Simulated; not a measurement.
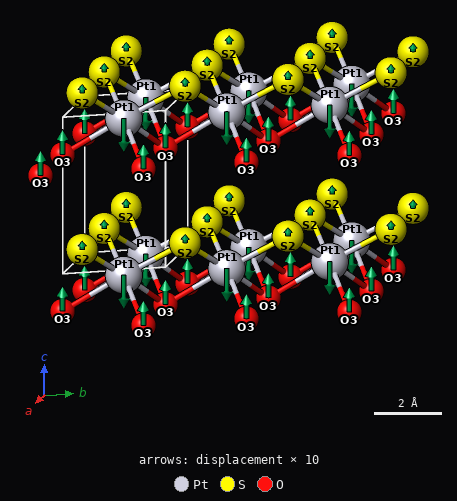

A relaxation of solid PtSO (a generated structure, set up in P3m1) (coarse preliminary run). The starting structure is drawn; green arrows show the displacements (the part carried along by the change of the cell is left out), magnified 10 times.

The picture is a ball-and-stick view of the cell of the calculation, repeated 2 × 3 × 1 with one cell outlined, seen slightly off an axis.

Theory: DFT PBE, scalar-relativistic, plane waves, PAW.

Input file:
```yaml
crystal:
  lattice:
    - [3.2418094861, 0.0, 0.0]
    - [-1.620904743, 2.8074893691, 0.0]
    - [0.0, 0.0, 4.7770181828]
  atoms:
    - { symbol: Pt, position: [0.3333333333, 0.6666666667, 0.008069] }
    - { symbol: S, position: [0.6666666667, 0.3333333333, 0.230261] }
    - { symbol: O, position: [0.0, 0.0, 0.76167] }
basis:
  ecutwfc: 420
kpoints:
  mp_grid: { grid: [9, 9, 4] }
hamiltonian:
  xc: pbe
scf:
  occupations: { method: gaussian, width: 0.1 }
output:
  forces: true
  stress: true
  eigenvalues: true
relax:
  adjacent_minimum: "off"
  f_tol: 0.05
  max_steps: 80
  cell: { stress_tol: 0.5 }
```

Q: Describe the change and its energy.

A: Pt1 moves most relative to the cell: 0.11 Å along −c. Largest moves by element: Pt 0.11 Å, O 0.08 Å, S 0.03 Å. The drawn cell changes as follows: a = b 3.242 → 3.375 Å (+4.1 %), c 4.777 → 4.797 Å (+0.4 %); the volume changes by +8.9 %. Some distances before and after: Pt1–S2 2.152 → 2.289 Å, Pt1–O3 2.211 → 2.188 Å. Among the angles between lasting bonds that change: O3–Pt1–O3 94.3° → 100.9°, Pt1–O3–Pt1 94.3° → 100.9°, S2–Pt1–S2 97.8° → 95.0°. The space group stays P3m1 (No. 156). Over 3 accepted moves (4 points after the start) the energy falls by 0.643 eV per cell of the calculation. Largest force component: 5.4 eV/Å at the start, 0.015 eV/Å at the end. The pressure goes from 21.85 to 0.21 GPa. At 1 point the geometry stayed and the basis and grid were re-selected for the new cell (energy shift of 11.5 meV per cell of the calculation at most each time). The run took about 9 core-seconds on a shared host.
